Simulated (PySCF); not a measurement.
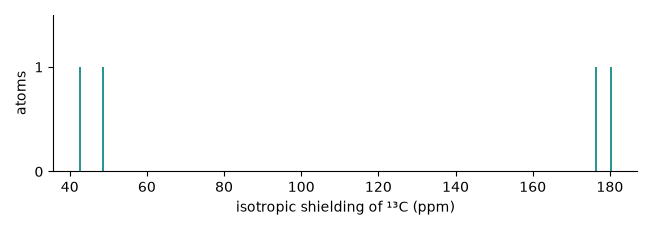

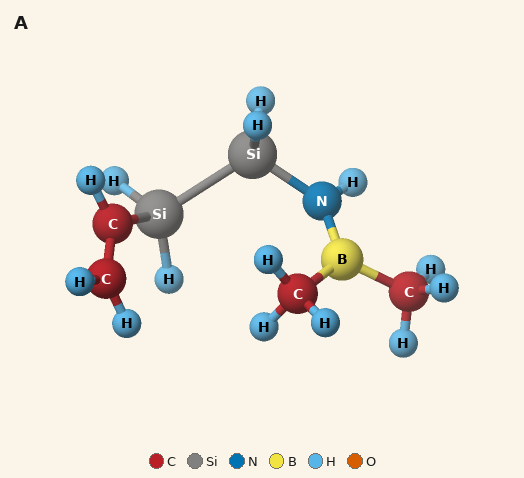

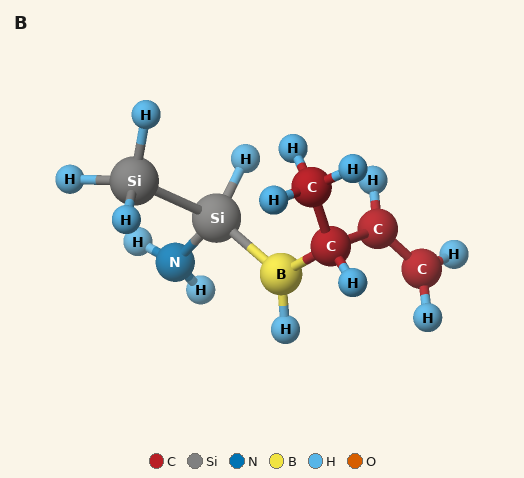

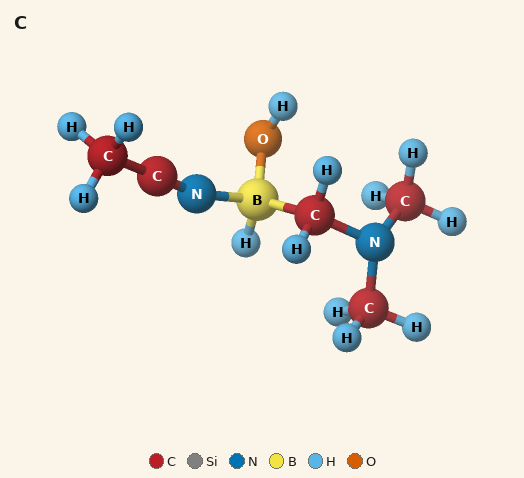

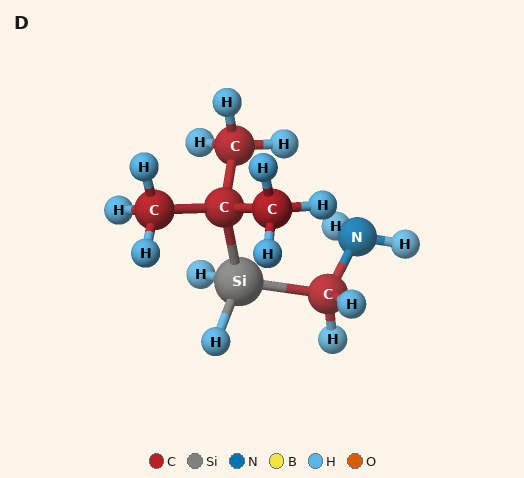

The sticks are computed shieldings of one of the molecules, for one fixed geometry (GFN2-xTB) with near-equal lines merged to their mean. Low shielding means a high chemical shift. Method: GIAO PBE0/pcSseg-1 NMR shielding, non-relativistic, gas phase (PySCF 2.14.0).

**Match the spectrum to a structure.**

A, `C=C[SiH2][SiH2]NB(C)C`. Its 4 C atoms give lines at 42.6, 48.5, 176.3, 180.2 ppm.

The geometry is semi-empirical. Around B, Si such bond lengths and angles can be off by a tenth of an ångström or more and by several degrees, and values that hang on the shape move with them.

Run times: 4 timed runs behind this (PBE0/pcSseg-1 NMR shielding; inputs of 22 atoms) took 62 to 99 s of wall time each, on one thread of Arm Neoverse N1. The hosts were shared with other jobs, which can slow a run.
